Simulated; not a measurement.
# Run report: NaF, geometry relaxation (part 1 of 2)

- system: NaF (Fm-3m, 2 atoms in the cell)
- method: DFT, PBEsol, PAW with the program's default frozen-core files, scalar-relativistic, no spin polarisation

The structure was built on a prototype by a generator; it need not be a known phase. It belongs to a series of runs on one base structure; here: cell relaxed at zero pressure. Figures and captions count atoms from 1; the log counts them from 0 in places.

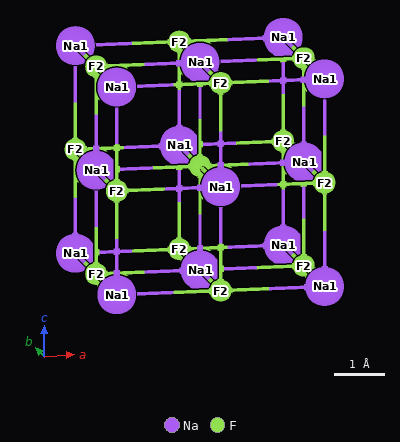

*The structure as given in the input (ball-and-stick view of the cell 4 times as large as that of the calculation, set on its symmetry axes, seen slightly off an axis; atoms are numbered from 1 in the order of the input). An atom can appear more than once, as a periodic image.*

Near neighbours in the periodic cell (some may lie outside the picture): Na has 6 F at 2.15 Å; F has 6 Na at 2.15 Å.

### The input
```yaml
crystal:
  lattice:
    - [0.0, 2.15443469, 2.15443469]
    - [2.15443469, 0.0, 2.15443469]
    - [2.15443469, 2.15443469, 0.0]
  atoms:
    - { symbol: Na, position: [0.0, 0.0, 0.0] }
    - { symbol: F, position: [0.5, 0.5, 0.5] }
kpoints:
  mp_grid: { grid: [16, 16, 16] }
scf:
  occupations: { method: fermi_dirac, width: 0.05 }
hamiltonian:
  xc: pbesol
  pseudopotentials: { kind: paw }
output:
  forces: true
  stress: true
relax:
  f_tol: 0.005
  max_steps: 40
  cell: {}
```

Hardware: 1 thread of AMD EPYC (Zen 5), 32 GiB of memory available, shared host.

Run as:
```bash
dft run input.yaml --threads 1 --pin off --max-ram 3584MiB --backend cpu --events-out ev --progress --plain --runs-dir out
```

### What the program printed
```
Engine: dft, x86_64-unknown-linux-gnu
Pseudopotentials: kind: paw
Pseudopotential: Na, paw, valence charge 9, recommended cutoff 420 eV (normal), Na.paw
Pseudopotential: F, paw, valence charge 7, recommended cutoff 420 eV (normal), F.paw
Functional definition: PBEsol
  exchange = pbesol_x
  correlation = pbesol_c
Crystal: 2 atoms, lattice volume = 20.000 Å³
Basis set: ecut = 420 eV, 387 PW (Γ), exchange–correlation on 48×48×48 points (8 copies of the dense FFT grid, shifted against one another)
Bands: 12, of which v1, the nominal top of the filled ones, is band 8 counted from 1 (7 counted from 0)
Symmetry: 48 space group operations
Space group: Fm-3m (ITA 225), of the structure as read, at distance tolerance 2.7e-5 Å
k-points: 145 of 4096
Non-local potential: Na, projectors of the file, l = 0: 3, l = 1: 2, l = 2: 1
Non-local potential: F, projectors of the file, l = 0: 2, l = 1: 2, l = 2: 1
PAW form: soft (Blöchl's): semilocal exchange-correlation on the pseudo side does not see the compensation charge
PAW frozen core: Na, regenerated for the run's functional, and the local potential with it (the file was generated under x = pbe(κ = 0.804, μ = 0.2195149727645171), c = pbe(β = 0.06672455060314922))
PAW frozen core: F, regenerated for the run's functional, and the local potential with it (the file was generated under x = pbe(κ = 0.804, μ = 0.2195149727645171), c = pbe(β = 0.06672455060314922))
PAW one-centre angular grid: Na, 110 points (default); XC on 64 Gauss nodes
PAW one-centre angular grid: F, 110 points (default); XC on 64 Gauss nodes
Initial density: superposition of atomic densities (neutral atoms: chi_scale 0, normalization atom), corrected by the library's trained network
Initial wavefunctions: pseudopotential atomic-orbital guess
Functional: x = pbesol(κ = 0.804, μ = 0.12345679012345678), c = pbesol(β = 0.046)
SCF iter   1: F=—  HF=-2278.722693 eV  |F-HF|=—  |Δ(HF+E_count)|=         —  Δρ=1.53e-2  dr2=2.88e-2  ethr=1.77e-3  ⟨swp⟩=5.4  Hψ=9730  notcnv=0
preconditioner: auto → none  [insulator: Δε(μ)=7.305 eV  Ē_g=27.956 eV  σ=0.050 eV  W_gap=1.00  n_scr=8 (ndim 8)  ℏωp=31.1 eV  f_vac=0.054  D(μ)=0.00/eV (n_scr^D=0)  ε∞_Penn≈2.2]
SCF iter   2: F=—  HF=-2278.713057 eV  |F-HF|=—  |Δ(HF+E_count)|=   9.64e-3  Δρ=5.68e-3  dr2=3.11e-3  ethr=1.80e-4  ⟨swp⟩=2.0  Hψ=3987  notcnv=0
SCF iter   3: F=—  HF=-2278.712042 eV  |F-HF|=—  |Δ(HF+E_count)|=   1.02e-3  Δρ=6.60e-4  dr2=5.95e-5  ethr=1.95e-5  ⟨swp⟩=2.0  Hψ=2678  notcnv=0
SCF iter   4: F=—  HF=-2278.712021 eV  |F-HF|=—  |Δ(HF+E_count)|=   2.12e-5  Δρ=2.29e-4  dr2=2.74e-6  ethr=3.72e-7  ⟨swp⟩=2.3  Hψ=2671  notcnv=0
SCF iter   5: F=—  HF=-2278.712024 eV  |F-HF|=—  |Δ(HF+E_count)|=   3.62e-6  Δρ=5.30e-5  dr2=3.70e-7  ethr=1.71e-8  ⟨swp⟩=2.0  Hψ=2755  notcnv=0
SCF iter   6: F=-2278.712024 eV  HF=-2278.712024 eV  |F-HF|=7.86e-10  |Δ(HF+E_count)|=   7.60e-8  Δρ=2.89e-6  dr2=6.10e-10  ethr=6.25e-10  ⟨swp⟩=4.0  Hψ=5068  notcnv=0
SCF 1 converged in 6 iterations: F = -2278.712024 eV  dr2 = 6.10e-10
  greatest PAW one-centre occupation: 0.999 electrons in one spin orbital (limit 2), on the Na atom at site 0 (counted from 0), in its partial waves of l = 0
relax step   1: F+E_penalty+E_count = -2278.71202429 eV  Δ(F+E_penalty+E_count) = +0.000e0 eV  max|allowed force component| = 2.127e-29 eV/Å  Δτ_max = 0.0000 Å  P = +17.201 GPa  Ω = 20.000 Å³  (6 SCF iters, dr2 threshold 1.00e-7 eV, accepted)
Crystal: 2 atoms, lattice volume = 21.164 Å³
Basis set: ecut = 420 eV, 411 PW (Γ), exchange–correlation on 48×48×48 points (8 copies of the dense FFT grid, shifted against one another)
Initial density: handed on by an earlier stage of this run
Initial wavefunctions: those handed on with the density
iter 1 solved again at ethr=2.58e-5 eV; its pass at ethr=3.10e-3 eV (dr2=4.12e-3 eV) is discarded
SCF iter   1: F=—  HF=-2278.809486 eV  |F-HF|=—  |Δ(HF+E_count)|=         —  Δρ=4.75e-3  dr2=4.12e-3  ethr=2.58e-5  ⟨swp⟩=1.0  Hψ=12208  notcnv=0
preconditioner: auto → none  [insulator: Δε(μ)=7.203 eV  Ē_g=27.515 eV  σ=0.050 eV  W_gap=1.00  n_scr=8 (ndim 8)  ℏωp=30.2 eV  f_vac=0.072  D(μ)=0.00/eV (n_scr^D=0)  ε∞_Penn≈2.2]
SCF iter   2: F=—  HF=-2278.807589 eV  |F-HF|=—  |Δ(HF+E_count)|=   1.90e-3  Δρ=2.78e-3  dr2=6.03e-4  ethr=2.58e-5  ⟨swp⟩=2.0  Hψ=3163  notcnv=0
SCF iter   3: F=—  HF=-2278.807468 eV  |F-HF|=—  |Δ(HF+E_count)|=   1.21e-4  Δρ=9.15e-4  dr2=1.04e-4  ethr=3.77e-6  ⟨swp⟩=2.0  Hψ=2347  notcnv=0
SCF iter   4: F=—  HF=-2278.807426 eV  |F-HF|=—  |Δ(HF+E_count)|=   4.19e-5  Δρ=3.52e-4  dr2=1.12e-5  ethr=6.48e-7  ⟨swp⟩=2.0  Hψ=2003  notcnv=0
SCF iter   5: F=-2278.807427 eV  HF=-2278.807427 eV  |F-HF|=1.78e-7  |Δ(HF+E_count)|=   8.83e-7  Δρ=3.62e-5  dr2=1.92e-7  ethr=1.25e-9  ⟨swp⟩=3.0  Hψ=6897  notcnv=0
SCF 2 converged in 5 iterations: F = -2278.807427 eV  dr2 = 1.92e-7
relax step   2: F+E_penalty+E_count = -2278.80742715 eV  Δ(F+E_penalty+E_count) = -9.540e-2 eV  max|allowed force component| = 9.598e-30 eV/Å  Δτ_max = 0.0000 Å  P = +10.517 GPa  Ω = 21.164 Å³  energy of the carried Pulay correction = -4.353e-3 eV  (5 SCF iters, dr2 threshold 2.00e-7 eV, accepted)
Crystal: 2 atoms, lattice volume = 23.294 Å³
Basis set: ecut = 420 eV, 459 PW (Γ), exchange–correlation on 48×48×48 points (8 copies of the dense FFT grid, shifted against one another)
iter 1 solved again at ethr=9.47e-5 eV; its pass at ethr=3.10e-3 eV (dr2=1.51e-2 eV) is discarded
SCF iter   1: F=—  HF=-2278.882000 eV  |F-HF|=—  |Δ(HF+E_count)|=         —  Δρ=8.34e-3  dr2=1.52e-2  ethr=9.47e-5  ⟨swp⟩=1.0  Hψ=12342  notcnv=0
preconditioner: auto → none  [insulator: Δε(μ)=6.717 eV  Ē_g=26.676 eV  σ=0.050 eV  W_gap=1.00  n_scr=8 (ndim 8)  ℏωp=28.8 eV  f_vac=0.108  D(μ)=0.00/eV (n_scr^D=0)  ε∞_Penn≈2.2]
SCF iter   2: F=—  HF=-2278.875533 eV  |F-HF|=—  |Δ(HF+E_count)|=   6.47e-3  Δρ=5.47e-3  dr2=2.59e-3  ethr=9.47e-5  ⟨swp⟩=2.0  Hψ=3190  notcnv=0
SCF iter   3: F=—  HF=-2278.874983 eV  |F-HF|=—  |Δ(HF+E_count)|=   5.49e-4  Δρ=1.72e-3  dr2=4.42e-4  ethr=1.62e-5  ⟨swp⟩=2.0  Hψ=2444  notcnv=0
SCF iter   4: F=—  HF=-2278.874898 eV  |F-HF|=—  |Δ(HF+E_count)|=   8.58e-5  Δρ=5.73e-4  dr2=3.00e-5  ethr=2.76e-6  ⟨swp⟩=1.9  Hψ=1926  notcnv=0
SCF iter   5: F=—  HF=-2278.874913 eV  |F-HF|=—  |Δ(HF+E_count)|=   1.48e-5  Δρ=6.91e-5  dr2=8.79e-7  ethr=1.88e-7  ⟨swp⟩=2.0  Hψ=2219  notcnv=0
SCF iter   6: F=-2278.874913 eV  HF=-2278.874913 eV  |F-HF|=7.70e-9  |Δ(HF+E_count)|=   9.04e-7  Δρ=9.91e-6  dr2=1.30e-8  ethr=1.25e-9  ⟨swp⟩=4.0  Hψ=5303  notcnv=0
SCF 3 converged in 6 iterations: F = -2278.874913 eV  dr2 = 1.30e-8
relax step   3: F+E_penalty+E_count = -2278.87491344 eV  Δ(F+E_penalty+E_count) = -6.749e-2 eV  max|allowed force component| = 3.336e-30 eV/Å  Δτ_max = 0.0000 Å  P = +1.232 GPa  Ω = 23.294 Å³  energy of the carried Pulay correction = -1.171e-2 eV  (6 SCF iters, dr2 threshold 2.00e-7 eV, accepted)
Crystal: 2 atoms, lattice volume = 23.609 Å³
iter 1 solved again at ethr=2.16e-6 eV; its pass at ethr=3.10e-3 eV (dr2=3.46e-4 eV) is discarded
SCF iter   1: F=—  HF=-2278.875304 eV  |F-HF|=—  |Δ(HF+E_count)|=         —  Δρ=1.23e-3  dr2=3.33e-4  ethr=2.16e-6  ⟨swp⟩=2.1  Hψ=11933  notcnv=0
preconditioner: auto → none  [insulator: Δε(μ)=6.491 eV  Ē_g=26.601 eV  σ=0.050 eV  W_gap=1.00  n_scr=8 (ndim 8)  ℏωp=28.6 eV  f_vac=0.104  D(μ)=0.00/eV (n_scr^D=0)  ε∞_Penn≈2.2]
SCF iter   2: F=—  HF=-2278.875169 eV  |F-HF|=—  |Δ(HF+E_count)|=   1.35e-4  Δρ=8.30e-4  dr2=5.92e-5  ethr=2.08e-6  ⟨swp⟩=2.0  Hψ=2602  notcnv=0
SCF iter   3: F=—  HF=-2278.875161 eV  |F-HF|=—  |Δ(HF+E_count)|=   7.18e-6  Δρ=2.53e-4  dr2=8.89e-6  ethr=3.70e-7  ⟨swp⟩=2.0  Hψ=2195  notcnv=0
SCF iter   4: F=—  HF=-2278.875160 eV  |F-HF|=—  |Δ(HF+E_count)|=   1.43e-6  Δρ=1.11e-4  dr2=1.57e-6  ethr=5.55e-8  ⟨swp⟩=1.1  Hψ=1765  notcnv=0
SCF iter   5: F=-2278.875160 eV  HF=-2278.875160 eV  |F-HF|=1.25e-8  |Δ(HF+E_count)|=   1.63e-7  Δρ=2.50e-5  dr2=8.14e-8  ethr=1.25e-9  ⟨swp⟩=2.1  Hψ=6258  notcnv=0
SCF 4 converged in 5 iterations: F = -2278.875160 eV  dr2 = 8.14e-8
relax step   4: F+E_penalty+E_count = -2278.87515984 eV  Δ(F+E_penalty+E_count) = -2.464e-4 eV  max|allowed force component| = 7.346e-30 eV/Å  Δτ_max = 0.0000 Å  P = +0.071 GPa  Ω = 23.609 Å³  energy of the carried Pulay correction = -1.274e-2 eV  (5 SCF iters, dr2 threshold 2.00e-7 eV, accepted)
Crystal: 2 atoms, lattice volume = 23.628 Å³
iter 1 solved again at ethr=1.22e-8 eV; its pass at ethr=3.10e-3 eV (dr2=1.95e-6 eV) is discarded
SCF iter   1: F=—  HF=-2278.875091 eV  |F-HF|=—  |Δ(HF+E_count)|=         —  Δρ=9.68e-5  dr2=1.89e-6  ethr=1.22e-8  ⟨swp⟩=2.4  Hψ=11454  notcnv=0
preconditioner: auto → none  [insulator: Δε(μ)=6.462 eV  Ē_g=26.599 eV  σ=0.050 eV  W_gap=1.00  n_scr=8 (ndim 8)  ℏωp=28.6 eV  f_vac=0.104  D(μ)=0.00/eV (n_scr^D=0)  ε∞_Penn≈2.2]
SCF iter   2: F=—  HF=-2278.875101 eV  |F-HF|=—  |Δ(HF+E_count)|=   1.01e-5  Δρ=6.56e-5  dr2=3.77e-7  ethr=1.18e-8  ⟨swp⟩=2.0  Hψ=2678  notcnv=0
SCF iter   3: F=—  HF=-2278.875101 eV  |F-HF|=—  |Δ(HF+E_count)|=   4.96e-8  Δρ=2.20e-5  dr2=6.48e-8  ethr=2.36e-9  ⟨swp⟩=2.0  Hψ=2259  notcnv=0
SCF iter   4: F=-2278.875101 eV  HF=-2278.875101 eV  |F-HF|=2.16e-9  |Δ(HF+E_count)|=  5.17e-10  Δρ=6.62e-6  dr2=4.84e-9  ethr=7.94e-11  ⟨swp⟩=4.0  Hψ=5066  notcnv=0
SCF 5 converged in 4 iterations: F = -2278.875101 eV  dr2 = 4.84e-9
relax step   5: F+E_penalty+E_count = -2278.87510062 eV  Δ(F+E_penalty+E_count) = +5.922e-5 eV  max|allowed force component| = 4.930e-30 eV/Å  Δτ_max = 0.0000 Å  P = +0.000 GPa  Ω = 23.628 Å³  energy of the carried Pulay correction = -1.281e-2 eV  (4 SCF iters, dr2 threshold 1.27e-8 eV, accepted)
Initial wavefunctions: pseudopotential atomic-orbital guess (no wavefunctions were taken with the density)
iter 1 solved again at ethr=4.42e-6 eV; its pass at ethr=3.10e-3 eV (dr2=7.07e-4 eV) is discarded
SCF iter   1: F=—  HF=-2278.911447 eV  |F-HF|=—  |Δ(HF+E_count)|=         —  Δρ=3.26e-3  dr2=4.05e-4  ethr=4.42e-6  ⟨swp⟩=2.3  Hψ=13038  notcnv=0
preconditioner: auto → none  [insulator: Δε(μ)=6.473 eV  Ē_g=26.604 eV  σ=0.050 eV  W_gap=1.00  n_scr=8 (ndim 8)  ℏωp=28.6 eV  f_vac=0.104  D(μ)=0.00/eV (n_scr^D=0)  ε∞_Penn≈2.2]
SCF iter   2: F=—  HF=-2278.912781 eV  |F-HF|=—  |Δ(HF+E_count)|=   1.33e-3  Δρ=1.36e-3  dr2=1.52e-4  ethr=2.53e-6  ⟨swp⟩=2.0  Hψ=2755  notcnv=0
SCF iter   3: F=—  HF=-2278.913087 eV  |F-HF|=—  |Δ(HF+E_count)|=   3.05e-4  Δρ=7.65e-4  dr2=1.83e-5  ethr=9.52e-7  ⟨swp⟩=2.0  Hψ=2127  notcnv=0
SCF iter   4: F=—  HF=-2278.913208 eV  |F-HF|=—  |Δ(HF+E_count)|=   1.22e-4  Δρ=5.32e-5  dr2=1.23e-7  ethr=1.15e-7  ⟨swp⟩=2.0  Hψ=2755  notcnv=0
SCF iter   5: F=—  HF=-2278.913209 eV  |F-HF|=—  |Δ(HF+E_count)|=   1.54e-7  Δρ=1.30e-5  dr2=1.08e-8  ethr=7.69e-10  ⟨swp⟩=2.9  Hψ=2808  notcnv=0
SCF iter   6: F=—  HF=-2278.913209 eV  |F-HF|=—  |Δ(HF+E_count)|=   4.43e-8  Δρ=5.97e-7  dr2=5.91e-11  ethr=6.78e-11  ⟨swp⟩=2.1  Hψ=2243  notcnv=0
SCF iter   7: F=-2278.913209 eV  HF=-2278.913209 eV  |F-HF|=6.37e-12  |Δ(HF+E_count)|=  1.09e-11  Δρ=1.08e-7  dr2=6.51e-13  ethr=1.00e-12  ⟨swp⟩=5.0  Hψ=6232  notcnv=0
SCF 6 converged in 7 iterations: F = -2278.913209 eV  dr2 = 6.51e-13
relax step   6: F+E_penalty+E_count = -2278.91320867 eV  Δ(F+E_penalty+E_count) = -3.811e-2 eV  max|allowed force component| = 8.546e-30 eV/Å  Δτ_max = 0.0000 Å  P = +2.621 GPa  Ω = 23.628 Å³  stress off target by 2.62e0 GPa  SCF on the basis re-selected at this cell (its energy is not comparable with the rows above)  (7 SCF iters)
basis re-selected at this cell: Δ(F+E_penalty+E_count) = -3.811e-2 eV, ΔP = +2.621 GPa vs the last step (what re-selecting the basis moved, of the pressure what is left beyond the Pulay correction that the steps carried, after the strain that the cell walked since its last selection, with what the two solves' SCF thresholds leave and, on support functions, any second-order correction that the steps lacked; it is no measure of the basis error at this ecutwfc). This SCF's stress stands 2.62e0 GPa from its target on what of the cell is left free (relax.cell.stress_tol is 5.00e-2 GPa) and its largest allowed force component is 8.55e-30 eV/Å (relax.f_tol is 5.00e-3 eV/Å): not within both, so this SCF does not close the relaxation
Crystal: 2 atoms, lattice volume = 24.361 Å³
Basis set: ecut = 420 eV, 531 PW (Γ), exchange–correlation on 48×48×48 points (8 copies of the dense FFT grid, shifted against one another)
iter 1 solved again at ethr=1.11e-5 eV; its pass at ethr=3.10e-3 eV (dr2=1.77e-3 eV) is discarded
SCF iter   1: F=—  HF=-2278.919074 eV  |F-HF|=—  |Δ(HF+E_count)|=         —  Δρ=2.75e-3  dr2=1.90e-3  ethr=1.11e-5  ⟨swp⟩=1.2  Hψ=12020  notcnv=0
preconditioner: auto → none  [insulator: Δε(μ)=6.356 eV  Ē_g=26.335 eV  σ=0.050 eV  W_gap=1.00  n_scr=8 (ndim 8)  ℏωp=28.1 eV  f_vac=0.108  D(μ)=0.00/eV (n_scr^D=0)  ε∞_Penn≈2.1]
SCF iter   2: F=—  HF=-2278.918333 eV  |F-HF|=—  |Δ(HF+E_count)|=   7.40e-4  Δρ=1.99e-3  dr2=3.89e-4  ethr=1.11e-5  ⟨swp⟩=2.0  Hψ=3111  notcnv=0
SCF iter   3: F=—  HF=-2278.918243 eV  |F-HF|=—  |Δ(HF+E_count)|=   9.08e-5  Δρ=5.70e-4  dr2=4.89e-5  ethr=2.43e-6  ⟨swp⟩=2.0  Hψ=2182  notcnv=0
SCF iter   4: F=—  HF=-2278.918236 eV  |F-HF|=—  |Δ(HF+E_count)|=   7.11e-6  Δρ=2.16e-4  dr2=5.91e-6  ethr=3.06e-7  ⟨swp⟩=1.1  Hψ=1757  notcnv=0
SCF iter   5: F=-2278.918236 eV  HF=-2278.918236 eV  |F-HF|=1.15e-7  |Δ(HF+E_count)|=   6.48e-8  Δρ=3.37e-5  dr2=1.86e-7  ethr=1.25e-9  ⟨swp⟩=3.0  Hψ=7200  notcnv=0
SCF 7 converged in 5 iterations: F = -2278.918236 eV  dr2 = 1.86e-7
relax step   7: F+E_penalty+E_count = -2278.91823568 eV  Δ(F+E_penalty+E_count) = -5.027e-3 eV  max|allowed force component| = 7.344e-30 eV/Å  Δτ_max = 0.0000 Å  P = +0.842 GPa  Ω = 24.361 Å³  energy of the carried Pulay correction = -2.788e-3 eV  (5 SCF iters, dr2 threshold 2.00e-7 eV, accepted)
Crystal: 2 atoms, lattice volume = 24.743 Å³
iter 1 solved again at ethr=3.07e-6 eV; its pass at ethr=3.10e-3 eV (dr2=4.91e-4 eV) is discarded
SCF iter   1: F=—  HF=-2278.917690 eV  |F-HF|=—  |Δ(HF+E_count)|=         —  Δρ=1.44e-3  dr2=5.25e-4  ethr=3.07e-6  ⟨swp⟩=2.0  Hψ=11995  notcnv=0
preconditioner: auto → none  [insulator: Δε(μ)=6.244 eV  Ē_g=26.217 eV  σ=0.050 eV  W_gap=1.00  n_scr=8 (ndim 8)  ℏωp=27.9 eV  f_vac=0.108  D(μ)=0.00/eV (n_scr^D=0)  ε∞_Penn≈2.1]
SCF iter   2: F=—  HF=-2278.917492 eV  |F-HF|=—  |Δ(HF+E_count)|=   1.98e-4  Δρ=1.04e-3  dr2=1.09e-4  ethr=3.07e-6  ⟨swp⟩=2.0  Hψ=2626  notcnv=0
SCF iter   3: F=—  HF=-2278.917477 eV  |F-HF|=—  |Δ(HF+E_count)|=   1.43e-5  Δρ=3.01e-4  dr2=1.33e-5  ethr=6.83e-7  ⟨swp⟩=2.0  Hψ=2178  notcnv=0
SCF iter   4: F=—  HF=-2278.917475 eV  |F-HF|=—  |Δ(HF+E_count)|=   2.14e-6  Δρ=1.08e-4  dr2=1.55e-6  ethr=8.32e-8  ⟨swp⟩=1.1  Hψ=1749  notcnv=0
SCF iter   5: F=-2278.917475 eV  HF=-2278.917475 eV  |F-HF|=3.82e-8  |Δ(HF+E_count)|=   1.22e-7  Δρ=1.62e-5  dr2=4.73e-8  ethr=1.25e-9  ⟨swp⟩=2.5  Hψ=6408  notcnv=0
SCF 8 converged in 5 iterations: F = -2278.917475 eV  dr2 = 4.73e-8
relax step   8: F+E_penalty+E_count = -2278.91747545 eV  Δ(F+E_penalty+E_count) = +7.602e-4 eV  max|allowed force component| = 5.777e-30 eV/Å  Δτ_max = 0.0000 Å  P = +0.017 GPa  Ω = 24.743 Å³  energy of the carried Pulay correction = -4.557e-3 eV  (5 SCF iters, dr2 threshold 2.00e-7 eV, accepted)
iter 1 solved again at ethr=7.41e-7 eV; its pass at ethr=3.10e-3 eV (dr2=1.18e-4 eV) is discarded
```

Cost: the run behind this (2 atoms in its input) took 7.2 s on one thread of AMD EPYC 9R45 (Zen 5). The machine was shared with other jobs. The program was a development build.
